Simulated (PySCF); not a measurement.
# Os³³⁺: dipole response in even-tempered 18s12p9d4f3g

How polarisable is Os³³⁺ at the levels listed below?

Program: PySCF 2.14.0. Level of theory: unrestricted determinants in a Gaussian basis, no spin-orbit coupling in the energies. These are calculated values, not measurements, unless marked.

## Step 1: What is computed

| Quantity | Value |
| --- | --- |
| Element | osmium (Z = 76) |
| Basis | an uncontracted even-tempered set (18 s from 2.8 bohr⁻², ratio 2.5; 12 p from 3.6 bohr⁻², ratio 2.5; 9 d from 3.6 bohr⁻², ratio 2.5; 4 f from 19 bohr⁻², ratio 2.7; 3 g from 28 bohr⁻², ratio 2.7) |
| Hamiltonian | the non-relativistic Hamiltonian (point nucleus) |
| State 1 | Os³³⁺: [Kr] 4d7, high-spin 4F determinant |
| Methods | UHF |

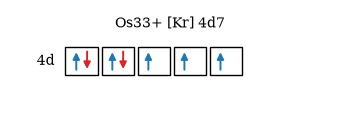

Occupation of the outer shells (arrows by Hund's rule).

One driver process ran all states and methods and kept the integrals in memory. Each run is shown as the PySCF script that is equivalent to it; the logs are those of the runs themselves. The driver starts from symmetry-adapted Hartree-Fock orbitals, holds the occupation by maximum overlap and uses a logarithmic radial grid for functionals, so a plain start would take other cycles.

The integrals over 154 functions and the set-up took 2.4 s of CPU time.

## Step 2: Os³³⁺, at UHF

**UHF**

File input.py:

```python
from pyscf import gto, scf, dft, mp, cc
mol = gto.M(atom="Os 0 0 0", charge=33, spin=3, symmetry="D2h",
            basis=gto.etbs([(0, 18, 2.8, 2.5), (1, 12, 3.6, 2.5), (2, 9, 3.6, 2.5), (3, 4, 19, 2.7), (4, 3, 28, 2.7)]))
mf = scf.UHF(mol)
mf.irrep_nelec = {'Ag': (8, 7), 'B1g': (2, 2), 'B2g': (2, 1), 'B3g': (2, 1), 'B1u': (3, 3), 'B2u': (3, 3), 'B3u': (3, 3)}
mf.kernel()
```

Output:

```text
damping factor = 0
level_shift factor = 0
DIIS = <class 'pyscf.scf.diis.CDIIS'>
diis_start_cycle = 1
diis_space = 10
diis_damp = 0
SCF conv_tol = 1e-09
SCF conv_tol_grad = None
number electrons alpha = 23  beta = 20
cycle= 1 E= -15703.5531380441  delta_E= -0.0103  |g|= 0.0565  |ddm|= 0.0363
cycle= 2 E= -15703.5532825703  delta_E= -0.000145  |g|= 0.00725  |ddm|= 0.00422
cycle= 3 E= -15703.5532850361  delta_E= -2.47e-06  |g|= 0.000165  |ddm|= 0.000622
cycle= 4 E= -15703.5532850366  delta_E= -4.42e-10  |g|= 2.71e-05  |ddm|= 1.09e-05
converged SCF energy = -15703.5532850366  <S^2> = 3.7508103  2S+1 = 4.0004051
```

CPU time 2.3 min on a shared host, the integrals not counted.

The occupied shells:

```
shell  electrons  mean orbital energy (eV)  spread (eV)  rms radius (bohr)
 1s α          1                  -69256.8            0             0.0230
 1s β          1                  -69256.6            0             0.0230
 2s α          1                  -12689.8            0             0.0910
 2s β          1                  -12683.0            0             0.0910
 2p α          3                  -12213.8            0             0.0783
 2p β          3                  -12207.0            0             0.0783
 3s α          1                   -3965.5            0              0.225
 3s β          1                   -3961.9            0              0.225
 3p α          3                   -3745.3            0              0.216
 3p β          3                   -3741.7            0              0.216
 3d α          5                   -3343.1        1.718              0.190
 3d β          5                   -3336.4        5.697              0.190
 4s α          1                   -1713.3            0              0.457
 4s β          1                   -1696.4            0              0.457
 4p α          3                   -1614.2            0              0.458
 4p β          3                   -1593.7            0              0.458
 4d α          5                   -1435.1        3.443              0.452
 4d β          2                   -1426.3            0              0.452
```

⟨S²⟩ = 3.751, ⟨L²⟩ = 12.01.

The driver then solved the coupled dipole response at imaginary frequencies: mean α = 0.03726 bohr³, C₆ = 0.01341 au for a like pair.

A non-relativistic calculation at this Z misses sizeable relativistic shifts. Spin-orbit coupling is strong in this species (close to jj coupling), so the high-spin LS determinant is a model state, not a physical level.

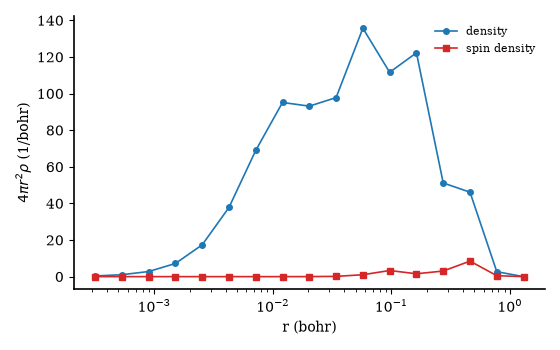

Radial density 4πr²ρ of Os³³⁺ at UHF, at 17 stored radii joined by straight lines.

## Step 3: The response side by side

Os³³⁺, in atomic units:

```
method   mean α  C₆ (like pair)      S(−4)
   UHF  0.03726         0.01341  0.0004559
```

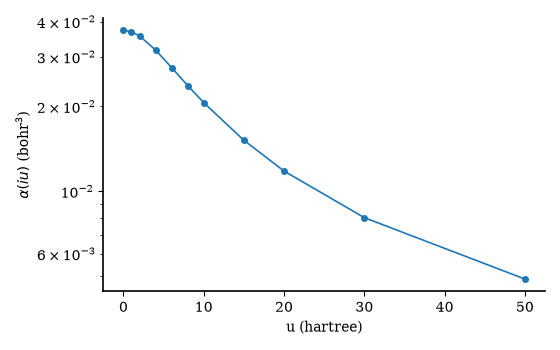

α(iu) of Os³³⁺, the polarisability at imaginary frequency, on a logarithmic scale.

## Step 4: Results

| quantity | value |
| --- | --- |
| α of Os³³⁺ | 0.03726 (UHF) bohr³ |

**Reading.** A single London oscillator with the computed α and C₆ of Os³³⁺ at UHF would have ω = 4 C₆ / (3 α²) = 12.9 hartree. All values hold for this basis alone; no basis-set limit was taken.
